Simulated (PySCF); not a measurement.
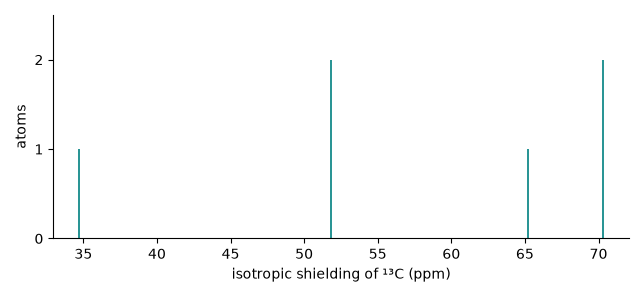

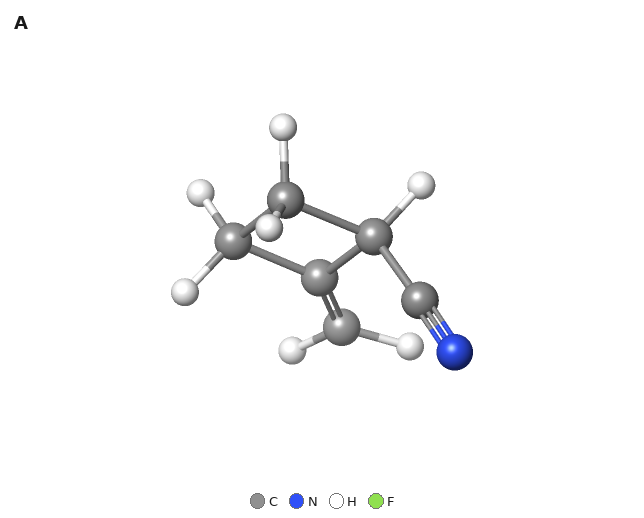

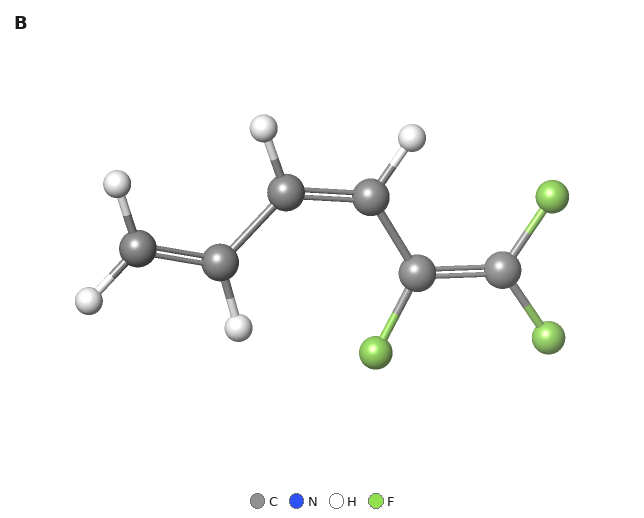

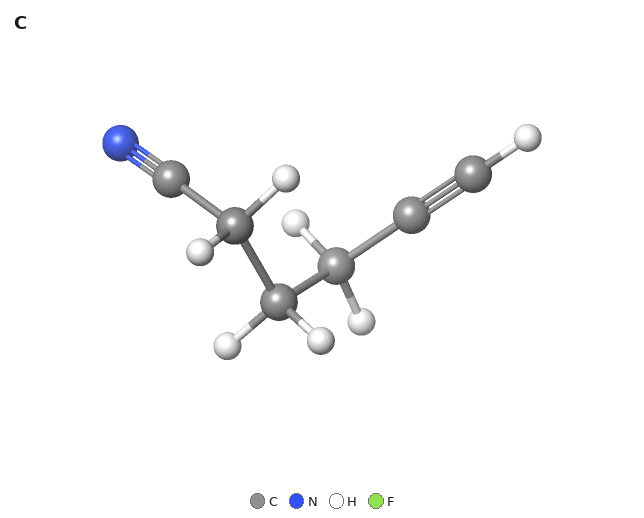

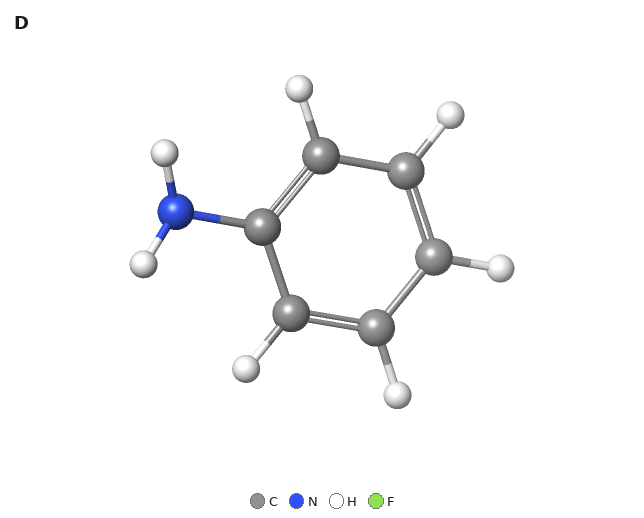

The sticks are computed shieldings of one of the molecules, for one fixed geometry (GFN2-xTB) with near-equal lines merged to their mean. Low shielding means a high chemical shift. Method: GIAO PBE0/pcSseg-1 NMR shielding, non-relativistic, gas phase (PySCF 2.14.0).

Which molecule gives this pattern?

D, `Nc1ccccc1`. Its 6 C atoms give lines at 34.7, 51.8 (2 atoms), 65.2, 70.3 (2 atoms) ppm.

Time and hardware: 4 timed runs behind this (PBE0/pcSseg-1 NMR shielding; inputs of 14 atoms) needed 15 to 25 s of wall time each, on one thread (processor not recorded).
